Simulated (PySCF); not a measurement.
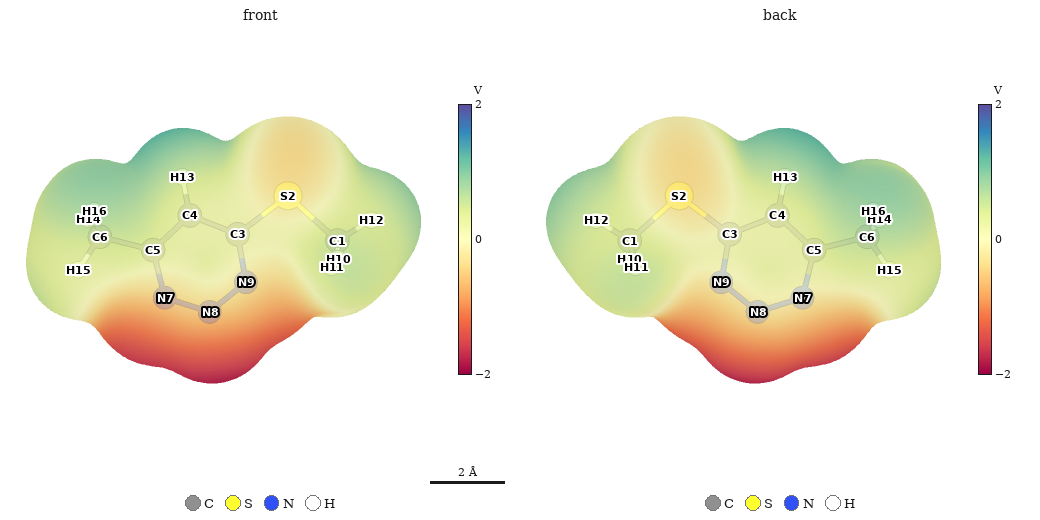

*C5H7N3S. The molecular electrostatic potential painted on the density surface at 0.001 e/bohr³, seen from the front and from behind; red is negative and blue positive.*

Geometry: GFN2-xTB.

Theory: PBE0/def2-SVPD, SCF density, gas phase (PySCF 2.14.0).

Input

```
{"job": {"kind": "uv", "xc": "PBE0", "basis": "def2-SVPD", "nstates": 6, "ntriplets": 2}, "charge": 0, "multiplicity": 1}
C      3.351151    -0.482698    -0.225864
S      2.186602    -0.018496     1.083096
C      0.690544    -0.045125     0.192357
C     -0.525774     0.257205     0.807963
C     -1.640574     0.198449    -0.015613
C     -3.018412     0.489272     0.470523
N     -1.502267    -0.129934    -1.306899
N     -0.346917    -0.393797    -1.797043
N      0.737250    -0.363957    -1.103224
H      3.084272    -1.463178    -0.605601
H      3.300924     0.253146    -1.021312
H      4.335772    -0.496532     0.229773
H     -0.584253     0.517454     1.852819
H     -3.069059     1.503826     0.862290
H     -3.722647     0.379884    -0.348845
H     -3.284212    -0.196575     1.273217
```

Command:

```sh
OMP_NUM_THREADS=1 python probes_run.py task.json out
```

Where is the surface potential most negative and most positive?

The most negative region (about −1.8 V) lies over N8, the most positive (about +1.2 V) over H13. N8 is a likely acceptor of a hydrogen bond.

Time and hardware: the TDDFT PBE0/def2-SVPD run behind this (16 atoms in its input) took 2.6 min of wall time on one thread (processor not recorded).
